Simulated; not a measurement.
Run report: GaH$_{2}$O$_{2}$, single-point calculation

GaH$_{2}$O$_{2}$, multiplicity 2, SMILES [OH][Ga][OH], computed with RPA (PBE)/def2-TZVPP, UKS.

The geometry was optimised with PBE0/def2-SVP.

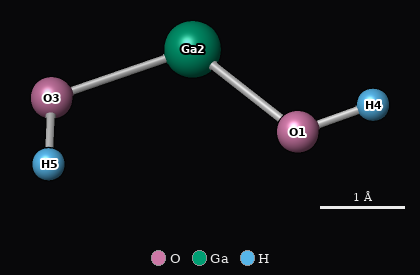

Figure 1. The structure as given in the input (ball-and-stick view, seen at a tilt; atoms are numbered from 1 in the order of the input). Sticks mark near contacts.

Results in brief:

```tsv
quantity	value
outcome	converged
total energy	−2075.236059 hartree
SCF energy	−2076.154716 hartree
correlation energy	−1.051544 hartree
basis functions	138
⟨S²⟩	0.752
SCF solution under orbital rotations	stable
hardware	1 thread of Arm Neoverse N1, 24 GiB of memory available, shared host
wall time	13 s
peak memory	0.29 GiB
```

The input:
```yaml
basis:
  gaussian: {orbitals: def2-TZVPP}
crystal:
  periodic: [false, false, false]
  atoms:
    - {symbol: O, position_ang: [-0.369926, 0.024551, -1.278188]}
    - {symbol: Ga, position_ang: [-0.310667, -0.750259, 0.349489]}
    - {symbol: O, position_ang: [0.616579, 0.152714, 1.591036]}
    - {symbol: H, position_ang: [-0.871089, -0.471067, -1.935433]}
    - {symbol: H, position_ang: [0.985103, 0.970362, 1.231596]}
total_charge: 0
hamiltonian: {xc: pbe}
correlation: {method: rpa, frozen_orbitals: {Ga: 9, H: 0, O: 1}}
magnetization: {spin_polarized: true, initial_magnetization: 1}
```

Run as:
```bash
dft run job.yaml --threads 1 --pin off --max-ram 3480MiB --events-out events.jsonl --progress --plain --runs-dir runs
```

The program's output:
```
Functional definition: PBE
  name "PBE"
  parameter kappa = 0.804
  parameter beta = 0.06672455060314922
  exchange = pbe_x(kappa = kappa, mu = beta*pi^2/3)
  correlation = pbe_c(beta = beta)
887 factors; integrals over basis functions are off by at most 9.6e-4 eV
mean field evaluation 1: about -56479.3170 eV, gradient 7.0e1 eV
mean field evaluation 2: about -56479.3184 eV, gradient 7.0e1 eV
mean field evaluation 4: about -56493.5295 eV, gradient 1.5e1 eV
mean field evaluation 8: about -56495.0481 eV, gradient 5.2e-1 eV
mean field evaluation 16: about -56495.0479 eV, gradient 5.5e-4 eV
mean field evaluation 32: about -56454.9414 eV, gradient 2.9e1 eV
mean field -56495.04786296 eV, -2076.1547152450 hartree, gradient 8.0e-6 eV, S^2 0.751917; 0 other end points of the search recorded, 0 dependent functions left out
11 core orbitals not correlated: weight in the atoms' cores, before any rotation towards them, 1.000 or more for the frozen orbitals, at most 0.000 for the correlated occupied ones
reference -56441.43598191 eV, -2074.1845149559 hartree; 14, 13 occupied and 113, 114 virtual orbitals, 887 factors
Total energy: -56470.04994470 eV, -2075.2360586931 hartree
```
